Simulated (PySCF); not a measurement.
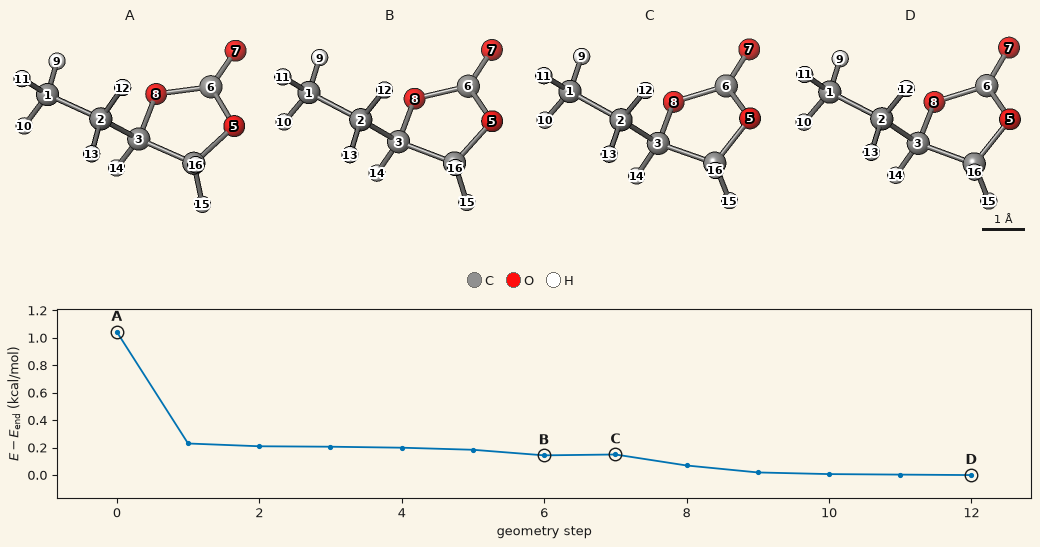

Frames of a relaxation of C5H8O3, marked on the history of the run. Style: ball-and-stick. Shown at a tilt.

The start comes from GFN2-xTB.

Theory: PBE0-D3(BJ)/def2-SVP geometry optimisation, gas phase (PySCF). 

What happens along the run?

After 12 geometry steps the energy has fallen by 1.04 kcal/mol. An O atom moves most after the best rigid fit: 0.27 Å. Largest moves by element: O 0.27 Å, H 0.21 Å, C 0.11 Å. Among the contacts that change: C–C 1.545 → 1.532 Å, C–H 1.092 → 1.104 Å, C–C 1.529 → 1.518 Å, C–O 1.340 → 1.349 Å. Among the angles between lasting bonds that change: H–C–H 108.6° → 106.3°. The run took about 5 core-minutes on a shared host. From step 0 to 6: an O atom moves most (0.17 Å), energy −0.90 kcal/mol. From step 6 to 7: an O atom moves most (0.11 Å), energy +0.01 kcal/mol. From step 7 to 12: an H atom moves most (0.09 Å), energy −0.15 kcal/mol.

| step | E − E(0), kcal/mol |
| --- | --- |
| 0 | 0.00 |
| 1 | -0.81 |
| 2 | -0.83 |
| 3 | -0.84 |
| 4 | -0.84 |
| 5 | -0.86 |
| 6 | -0.90 |
| 7 | -0.89 |
| 8 | -0.97 |
| 9 | -1.02 |
| 10 | -1.04 |
| 11 | -1.04 |
| 12 | -1.04 |
